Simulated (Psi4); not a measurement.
Property calculation of NO

NO, multiplicity 2, SMILES [N]=O, computed with HF/aug-cc-pCVDZ, UHF, ddPCM solvent carbon tetrachloride (Psi4 1.11).

The geometry comes from this level: GFN2-xTB.

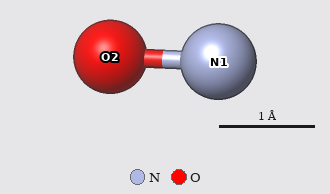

**Figure 1.** The structure (ball-and-stick view, seen at a tilt; atoms are numbered from 1 in the order of the input). Bond lengths as drawn: N–O 1.16 Å.

**Input file (input.inp)**
```
memory 1600 MB

molecule {
  0 2
  N     -0.92640044     0.33911135    -0.46738596
  O      0.92640044    -0.33911135     0.46738596
  units au
  symmetry c1
}

set {
  basis         aug-cc-pCVDZ
  reference     uhf
  scf_type      pk
  ddx           true
  ddx_model     pcm
  ddx_solvent   carbontetrachloride
  ddx_radii_set uff
}

energy_value, wavefunction = energy("hf", return_wfn=True)
oeprop(wavefunction, "ESP_AT_NUCLEI", "MULLIKEN_CHARGES")
print_variables()
```

Hardware: 1 thread of Intel Xeon (Granite Rapids), 16 GiB of memory available, shared host.

Command:
```bash
psi4 -n 1 input.inp input.out
```

**Log**
```
Psi4 1.11 release

  PCM or DDX continuum solvation does not make use of molecular symmetry: further calculations in C1 point group.

   => Loading Basis Set <=

    Name: AUG-CC-PCVDZ
    Role: ORBITAL
    Keyword: BASIS

         ---------------------------------------------------------
                                   SCF
                              UHF Reference
                        1 Threads,   1525 MiB Core
         ---------------------------------------------------------

  ==> Geometry <==

    Molecular point group: c1
    Full point group: C_inf_v

    Geometry (in Bohr), charge = 0, multiplicity = 2:

       Center              X                  Y                   Z               Mass
    ------------   -----------------  -----------------  -----------------  -----------------
         N           -0.000000000000     0.000000000000    -1.164117132021    14.003074004430
         O            0.000000000000    -0.000000000000     1.019150069708    15.994914619570

  Running in c1 symmetry.

  Rotational constants: A = ************  B =      1.69148  C =      1.69148 [cm^-1]
  Rotational constants: A = ************  B =  50709.34238  C =  50709.34238 [MHz]
  Nuclear repulsion =   25.649631870830021

  Charge       = 0
  Multiplicity = 2
  Electrons    = 15
  Nalpha       = 8
  Nbeta        = 7

  ==> Algorithm <==

  SCF Algorithm Type is PK.
  DIIS enabled.
  MOM disabled.
  Fractional occupation disabled.
  Guess Type is SAD.
  Energy threshold   = 1.00e-06
  Density threshold  = 1.00e-06
  Integral threshold = 1.00e-12

  ==> Primary Basis <==

  Basis Set: AUG-CC-PCVDZ
    Blend: AUG-CC-PCVDZ
    Number of shells: 22
    Number of basis functions: 54
    Number of Cartesian functions: 58
    Spherical Harmonics?: true
    Max angular momentum: 2

  +----------------------------------------------------------------+
  |                                                                |
  |                        888      888 Y8b    d8Y                 |
  |                        888      888  Y8b  d8Y                  |
  |                        888      888   Y8888Y                   |
  |                    .d88888  .d88888    Y88Y                    |
  |                   d88  888 d88  888    d88b                    |
  |                   888  888 888  888   d8888b                   |
  |                   Y88b 888 Y88b 888  d8Y  Y8b                  |
  |                     Y88888   Y88888 d8Y    Y8b                 |
  |                                                                |
  |                              |
  |                         Version: 0.7.0                         |
  |                                                                |
  +----------------------------------------------------------------+
    enable_fmm              = True
    eta                     = 0.1
    fmm_local_lmax          = 6
    fmm_multipole_lmax      = 9
    incore                  = False
    jacobi_n_diis           = 20
    lmax                    = 9
    logfile                 =
    maxiter                 = 100
    n_lebedev               = 302
    n_proc                  = 1
    shift                   = 0.0
    solvent_kappa           = 0.0
    solvent_epsilon         = 2.228
    solvent_epsilon_optical = 2.129
    tol                     = 1e-08

    DDX numerical integration setup:

    dft_block_scheme     = ATOMIC
    dft_nuclear_scheme   = BECKE
    dft_pruning_scheme   = ROBUST
    dft_radial_points    = 35
    dft_radial_scheme    = BECKE
    dft_spherical_points = 110

    Cavity sphere setup (in Angstrom):

    Charge       X            Y            Z          Radius
    ------   ----------   ----------   ----------   ----------
      7.00    -0.000000     0.000000    -0.616024     2.013000
      8.00     0.000000    -0.000000     0.539311     1.925000

    Cavity sphere setup (in Bohr):

    Charge       X            Y            Z          Radius
    ------   ----------   ----------   ----------   ----------
      7.00    -0.000000     0.000000    -1.164117     3.804019
      8.00     0.000000    -0.000000     1.019150     3.637723

  ==> Integral Setup <==

  Using in-core PK algorithm.
   Calculation information:
      Number of atoms:                   2
      Number of AO shells:              22
      Number of primitives:             54
      Number of atomic orbitals:        58
      Number of basis functions:        54

      Integral cutoff                 1.00e-12
      Number of threads:                 1

  Performing in-core PK
  Using 2206710 doubles for integral storage.
  We computed 31726 shell quartets total.
  Whereas there are 32131 unique shell quartets.

  ==> DiskJK: Disk-Based J/K Matrices <==

    J tasked:                  Yes
    K tasked:                  Yes
    wK tasked:                  No
    Memory [MiB]:             1144
    Schwarz Cutoff:          1E-12

  Minimum eigenvalue in the overlap matrix is 1.0937767327E-03.
  Reciprocal condition number of the overlap matrix is 2.6375972687E-04.
    Using symmetric orthogonalization.

  ==> Pre-Iterations <==

  SCF Guess: Superposition of Atomic Densities via on-the-fly atomic UHF (no occupation information).

   -------------------------
    Irrep   Nso     Nmo
   -------------------------
     A         54      54
   -------------------------
    Total      54      54
   -------------------------

  ==> Iterations <==

                        Total Energy        Delta E     RMS |[F,P]|

   @UHF iter SAD:  -128.47006195272738   -1.28470e+02   0.00000e+00
   @UHF iter   1:  -129.24542516603350   -7.75363e-01   4.04443e-03 ADIIS/DIIS
   @UHF iter   2:  -129.26487971520834   -1.94545e-02   1.75545e-03 ADIIS/DIIS
   @UHF iter   3:  -129.26818067795114   -3.30096e-03   9.29134e-04 ADIIS/DIIS
   @UHF iter   4:  -129.26932241979699   -1.14174e-03   2.50835e-04 ADIIS/DIIS
   @UHF iter   5:  -129.26954861910897   -2.26199e-04   1.11315e-04 ADIIS/DIIS
   @UHF iter   6:  -129.26962685066673   -7.82316e-05   7.43784e-05 DIIS
   @UHF iter   7:  -129.26967947793324   -5.26273e-05   5.95186e-05 DIIS
   @UHF iter   8:  -129.26974467541825   -6.51975e-05   4.88130e-05 DIIS
   @UHF iter   9:  -129.26979446333903   -4.97879e-05   4.46156e-05 DIIS
   @UHF iter  10:  -129.26988147811792   -8.70148e-05   3.77055e-05 DIIS
   @UHF iter  11:  -129.27005055479748   -1.69077e-04   2.90848e-05 DIIS
   @UHF iter  12:  -129.27005386812556   -3.31333e-06   1.17049e-05 DIIS
   @UHF iter  13:  -129.27005559733789   -1.72921e-06   5.36463e-06 DIIS
   @UHF iter  14:  -129.27005564619674   -4.88589e-08   8.75752e-07 DIIS
  Energy and wave function converged.

  ==> Post-Iterations <==

   @Spin Contamination Metric:   5.319105398E-02
   @S^2 Expected:                7.500000000E-01
   @S^2 Observed:                8.031910540E-01
   @S   Expected:                5.000000000E-01
   @S   Observed:                5.000000000E-01

    Orbital Energies [Eh]
    ---------------------

    Alpha Occupied:

       1A    -20.710469     2A    -15.746696     3A     -1.616837
       4A     -0.974774     5A     -0.788406     6A     -0.701124
       7A     -0.644989     8A     -0.428809

    Alpha Virtual:

       9A      0.071480    10A      0.098294    11A      0.140268
      12A      0.150368    13A      0.160954    14A      0.221760
      15A      0.235324    16A      0.255395    17A      0.388058
      18A      0.614404    19A      0.627687    20A      0.628255
      21A      0.808829    22A      0.821669    23A      0.870802
      24A      0.911019    25A      0.996404    26A      1.026603
      27A      1.082252    28A      1.082514    29A      1.196219
      30A      1.232552    31A      1.269977    32A      1.488362
      33A      1.665381    34A      1.696334    35A      1.934710
      36A      2.354058    37A      2.354428    38A      2.456623
      39A      2.466539    40A      2.709703    41A      3.061307
      42A      3.527835    43A      3.528128    44A      3.814576
      45A      3.826640    46A      3.978662    47A     26.487561
      48A     30.402634    49A     30.411361    50A     31.479992
      51A     35.135397    52A     39.298157    53A     39.308193
      54A     39.845209

    Beta Occupied:

       1A    -20.703749     2A    -15.711804     3A     -1.582493
       4A     -0.891090     5A     -0.663577     6A     -0.653488
       7A     -0.614643

    Beta Virtual:

       8A      0.087558     9A      0.099042    10A      0.112270
      11A      0.144713    12A      0.178881    13A      0.193594
      14A      0.223386    15A      0.252975    16A      0.267520
      17A      0.389674    18A      0.640584    19A      0.646305
      20A      0.649350    21A      0.823996    22A      0.840242
      23A      0.885099    24A      0.922404    25A      1.050053
      26A      1.076279    27A      1.087427    28A      1.087819
      29A      1.235031    30A      1.262758    31A      1.280500
      32A      1.506235    33A      1.680896    34A      1.709208
      35A      1.950910    36A      2.435311    37A      2.435708
      38A      2.483549    39A      2.515545    40A      2.727499
      41A      3.082009    42A      3.541452    43A      3.541787
      44A      3.816038    45A      3.851550    46A      3.987312
      47A     26.512946    48A     30.426928    49A     30.449745
      50A     31.488191    51A     35.140344    52A     39.298365
      53A     39.321678    54A     39.845640

    Final Occupation by Irrep:
              A
    DOCC [     7 ]
    SOCC [     1 ]
    NA   [     8 ]
    NB   [     7 ]

  @UHF Final Energy:  -129.27005564619674

   => Energetics <=

    Nuclear Repulsion Energy =             25.6496318708300208
    One-Electron Energy =                -227.3980186537205554
    Two-Electron Energy =                  72.4785869548635588
    DD Solvation Energy =                 -0.0002558181697825
    Total Energy =                       -129.2700556461967665

  UHF NO Occupations:
  HONO-2 :    6  A 1.9964922
  HONO-1 :    7  A 1.9792656
  HONO-0 :    8  A 1.0000000
  LUNO+0 :    9  A 0.0207344
  LUNO+1 :   10  A 0.0035078
  LUNO+2 :   11  A 0.0021487
  LUNO+3 :   12  A 0.0002934

Computation Completed

Properties will be evaluated at   0.000000,   0.000000,   0.000000 [a0]

Properties computed using the SCF density matrix

 Multipole Moments:

 ------------------------------------------------------------------------------------
     Multipole            Electronic (a.u.)      Nuclear  (a.u.)        Total (a.u.)
 ------------------------------------------------------------------------------------

 L = 1.  Multiply by 2.5417464519 to convert [e a0] to [Debye]
 Dipole X            :         -0.0000000            0.0000000           -0.0000000
 Dipole Y            :         -0.0000000           -0.0000000           -0.0000000
 Dipole Z            :         -0.1170261            0.0043806           -0.1126455
 Magnitude           :                                                    0.1126455

 ------------------------------------------------------------------------------------

	total time  =          2 seconds =       0.03 minutes

Properties will be evaluated at   0.000000,   0.000000,   0.000000 [a0]
OEProp: No title given, name of density matrix used for the following properties is 'SCF alpha density'

 Electrostatic potentials at the nuclear coordinates:
 ---------------------------------------------
   Center     Electrostatic Potential (a.u.)
 ---------------------------------------------
    1  N           -18.218775135171
    2  O           -22.200757111334
 ---------------------------------------------
  Mulliken Charges: (a.u.)
   Center  Symbol    Alpha    Beta     Spin     Total
       1     N     3.82612  2.81129  1.01483  0.36260
       2     O     4.17388  4.18871 -0.01483 -0.36260

   Total alpha =  8.00000, Total beta =  7.00000, Total charge = -0.00000

  Variable Map:
  ----------------------------------------------------------------------------
  "CURRENT ENERGY"           =>    -129.270055646197
  "CURRENT REFERENCE ENERGY" =>    -129.270055646197
  "DD SOLVATION ENERGY"      =>      -0.000255818170
  "ESP AT CENTER 1"          =>     -18.218775135171
  "ESP AT CENTER 2"          =>     -22.200757111334
  "HF KINETIC ENERGY"        =>     129.038183395284
  "HF POTENTIAL ENERGY"      =>    -258.308239041481
  "HF TOTAL ENERGY"          =>    -129.269799828027
  "NUCLEAR REPULSION ENERGY" =>      25.649631870830
  "ONE-ELECTRON ENERGY"      =>    -227.398018653721
  "PCM POLARIZATION ENERGY"  =>       0.000000000000
  "PE ENERGY"                =>       0.000000000000
  "SCF ITERATION ENERGY"     =>    -129.270055646197
  "SCF ITERATIONS"           =>      14.000000000000
  "SCF TOTAL ENERGY"         =>    -129.270055646197
  "TWO-ELECTRON ENERGY"      =>      72.478586954864

  Array Variable Map:
  ----------------------------------------------------------------------------
  "CURRENT DIPOLE"           =>      -0.000000000000 ... -0.112645500061 1 by 3
  "SCF DIPOLE"               =>      -0.000000000000 ... -0.112645500061 1 by 3
  "SCF TOTAL ENERGIES"       =>    -128.470061952727 ... -129.270055646197 1 by 15

    Psi4 run time: 0:00:01.65
```

**Key numbers**

```tsv
quantity	value
outcome	converged
total energy	−129.270056 hartree
solvation energy	−0.000256 hartree
basis functions	54
⟨S²⟩	0.803
dipole moment	0.29 D
wall time	2.5 s
peak memory	0.23 GiB
```
